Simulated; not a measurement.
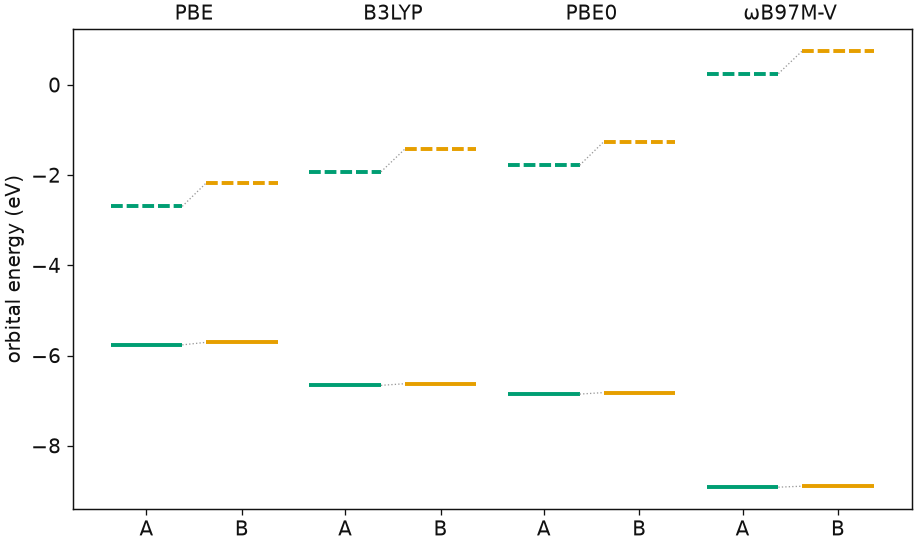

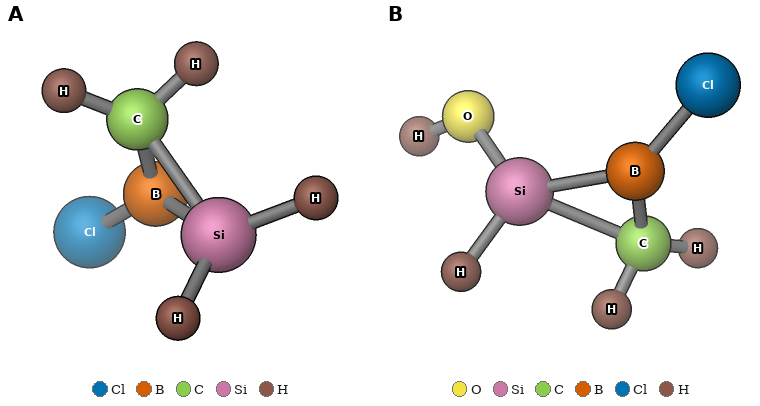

One change: A, CH₄BClSi (SMILES ClB1C[SiH2]1), becomes B, CH₄BClOSi (SMILES O[Si@H]1CB1Cl). H on Si is replaced by OH. HOMO (solid) and LUMO (dashed) computed in def2-TZVPP at PBE0-D4/def2-TZVP geometries, both minima by their frequencies, gas phase. Empty levels above zero depend strongly on the basis.

What does the change do to HOMO and LUMO?

Answer. PBE: the HOMO rises by 0.06 eV, the LUMO rises by 0.52 eV, and the separation goes from 3.07 to 3.53 eV. B3LYP: the HOMO rises by 0.04 eV, the LUMO rises by 0.50 eV, and the separation goes from 4.73 to 5.20 eV. PBE0: the HOMO rises by 0.03 eV, the LUMO rises by 0.51 eV, and the separation goes from 5.08 to 5.56 eV. ωB97M-V: the HOMO rises by 0.02 eV, the LUMO rises by 0.50 eV, and the separation goes from 9.17 to 9.65 eV.

Do the functionals agree on the effect?

Answer. They agree on the direction for both levels; the HOMO shift lies between 0.02 and 0.06 eV and the LUMO shift between 0.50 and 0.52 eV, while the separations themselves differ by up to 6.1 eV between functionals.
